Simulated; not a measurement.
C₂H₄AlNO

The calculation's input:

```
crystal:
  periodic: [false, false, false]
  atoms:
    - { symbol: "N", position_ang: [0.2366, 1.8197, -1.3011] }
    - { symbol: C, position_ang: [0.7299, 0.7844, -0.9217] }
    - { symbol: C, position_ang: [1.2627, -0.3207, -0.5309] }
    - { symbol: O, position_ang: [0.7491, -1.184, 0.381] }
    - { symbol: Al, position_ang: [-1.0118, -0.9833, 1.1553] }
    - { symbol: H, position_ang: [-0.7586, 2.1436, -0.9626] }
    - { symbol: H, position_ang: [1.56746, -1.74092, 0.36597] }
    - { symbol: H, position_ang: [-1.8574, 0.3278, 0.8249] }
    - { symbol: H, position_ang: [-1.5655, -2.061, 2.2286] }
basis:
  gaussian: { orbitals: def2-SVP }
hamiltonian:
  xc: pbe0
  dispersion: d4
relax:
  f_tol: 0.02
  max_steps: 50
output:
  orbitals: {}
```

Launched as:

```sh
dft run input.yaml --threads 2 --pin off --max-ram 3072MiB --backend cpu --events-out ev --progress --plain --runs-dir out
```

The fields are those of the run's last geometry, not of the input's.

All numbers below come from RKS PBE0-D4/def2-SVP.

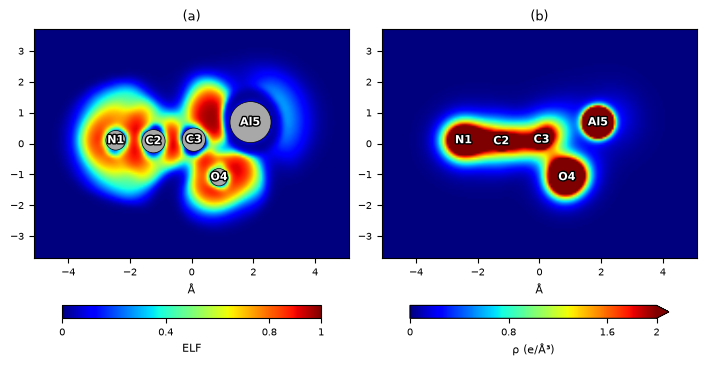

Figure 1. (a) electron localisation function; (b) total electron density on the plane of atoms C3, Al5 and O4. Grey discs cover the atomic cores in the ELF map.

### Describe what can be read from this map.

- Atoms in the plane: N, C, O and Al.
- C–N (1.23 Å): the density is about 3 e/Å³ at the midpoint; the ELF peaks at about 0.90 between the atoms (a short, multiple covalent bond).
- C–C (1.31 Å): ρ at the midpoint is about 2.3 e/Å³; the ELF peaks at about 0.90 between the atoms (a multiple bond).
- C–O (1.47 Å): the density is about 1.8 e/Å³ at the midpoint, with its minimum of 1.5 e/Å³ about 0.5 Å from C; the ELF peaks at about 0.85 between the atoms; a shared but strongly polarised pair.
- C–Al (1.93 Å): ρ is about 0.63 e/Å³ halfway; the ELF peaks at about 0.90 between the atoms; a shared but strongly polarised pair.
- Al–O (2.06 Å): ρ is about 0.37 e/Å³ halfway; the ELF peaks at about 0.85 in the valence shell of O, 0.6 Å from its nucleus, and is about 0.25 at the midpoint.

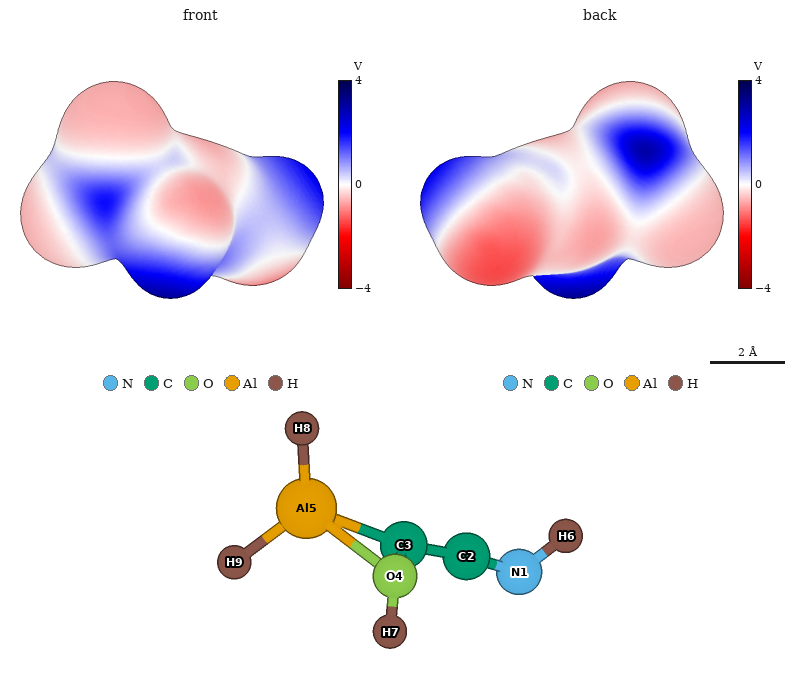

Figure 2. The molecular electrostatic potential painted on the density surface at 0.002 e/bohr³, seen from the front and from behind; red is negative and blue positive. The bare structure is drawn below in the same view.

### Where is the surface potential most negative and most positive?

The most negative region (about −1.4 V) lies over N1, the most positive (about +3.1 V) over H7. N1 is a likely acceptor of a hydrogen bond.

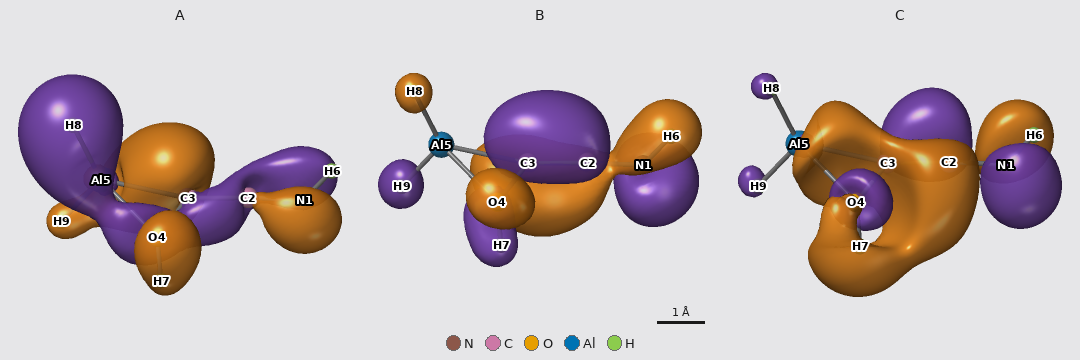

Figure 3. Three frontier orbitals at ±0.08 Å⁻³ᐟ² (orange and purple are the two phases), in no order.

### Order the three orbitals by energy and name them.

A is the HOMO−1 (−8.08 eV). Its weight (Hirshfeld) is mainly on C3 (about 30 %), Al5 (about 20 %), H8 (about 15 %), O4 (about 15 %) and N1 (about 10 %). B is the HOMO (−6.62 eV). Its weight (Hirshfeld) is mainly on C3 (about 35 %), N1 (about 25 %), C2 (about 20 %) and O4 (about 10 %). C is the LUMO (−1.01 eV). It lies mainly on C2 (about 30 %), N1 (about 25 %), C3 (about 15 %), O4 (about 10 %), Al5 (about 10 %) and H7 (about 5 %).

### What is the HOMO–LUMO gap?

5.61 eV between the orbital energies.

Cost: the PBE0-D4/def2-SVP relaxation behind this (9 atoms in its input) took 70 s of wall time on 2 threads of Intel Xeon Platinum 8488C (Sapphire Rapids), with a peak memory of 0.2 GiB. The host was shared, so the time is rough. The program was a development build.
